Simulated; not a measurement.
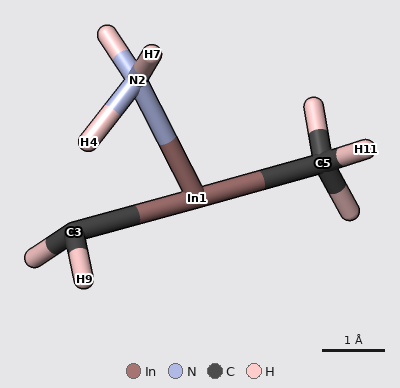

Starting structure of C2H8InN. A stick model, seen at a tilt.

The reaction that was planned forms N2–H4 and breaks In1–N2, C3–H4 (atoms numbered from 1 in input order).

Method: RKS PBE0-D4/def2-SVP.

Input
```yaml
crystal:
  periodic: [false, false, false]
  atoms:
    - {symbol: In, position_ang: [-0.199100, -0.160500, -0.655600]}
    - {symbol: N, position_ang: [0.813600, 0.154500, 1.433800]}
    - {symbol: C, position_ang: [1.829900, -1.144100, -0.661000]}
    - {symbol: H, position_ang: [1.603700, -0.519800, 0.676300]}
    - {symbol: C, position_ang: [-2.275000, 0.859800, -0.639100]}
    - {symbol: H, position_ang: [0.601500, -0.375400, 2.272900]}
    - {symbol: H, position_ang: [1.273100, 1.004100, 1.745100]}
    - {symbol: H, position_ang: [1.704200, -2.209800, -0.879100]}
    - {symbol: H, position_ang: [2.433500, -0.697200, -1.457800]}
    - {symbol: H, position_ang: [-2.767700, 0.561400, 0.284700]}
    - {symbol: H, position_ang: [-2.120100, 1.937700, -0.629500]}
    - {symbol: H, position_ang: [-2.897500, 0.589300, -1.490600]}
basis:
  gaussian: {orbitals: def2-SVP}
hamiltonian: {xc: pbe0, dispersion: d4}
relax: {f_tol: 0.04, max_steps: 150, escape_saddle: false, constraints: [{distance: [1, 3]}, {distance: [0, 1]}, {distance: [2, 3]}]}
```

Run as
```bash
dft run in.yaml --threads 8 --pin off --events-out ev --progress --plain --max-ram 19148MiB
```

**Where does the constrained relaxation end?**

Over 4 geometry steps the energy falls by 0.240 eV. Largest force component left free by the constraints: 1.2 eV/Å at the start, 0.033 eV/Å at the end. The largest move after the best rigid fit is that of H12, 0.19 Å. By element the largest moves are H 0.19 Å, C 0.16 Å, In 0.05 Å, N 0.04 Å. Near-neighbour distances that change, for instance: In1–C5 2.313 → 2.151 Å, In1–C3 2.255 → 2.119 Å, C5–H10 1.089 → 1.100 Å, C3–H9 1.095 → 1.106 Å. Among the angles between lasting bonds that change: H4–N2–H6 110.0° → 116.4°, In1–N2–H7 125.6° → 122.5°, In1–N2–H6 125.2° → 122.4°. Cost: 6.5 s on 8 threads of Arm Neoverse V1 (shared host).

Final geometry:

```xyz
12

In   -0.2078   -0.1466   -0.6133
N     0.8497    0.1607    1.4549
C     1.6827   -1.0986   -0.7066
H     1.6054   -0.5180    0.6668
C    -2.1427    0.7933   -0.6233
H     0.5379   -0.3135    2.3053
H     1.2105    1.0677    1.7585
H     1.5770   -2.1812   -0.9071
H     2.3115   -0.6639   -1.5061
H    -2.7055    0.4672    0.2641
H    -2.0069    1.8839   -0.5626
H    -2.7116    0.5489   -1.5306
```

The end point in the same view:

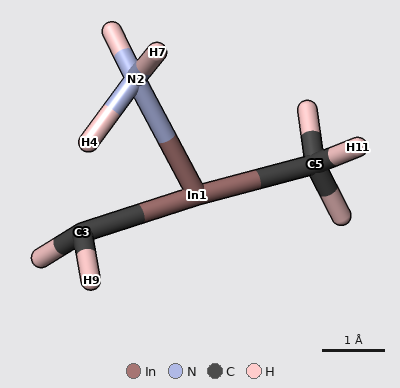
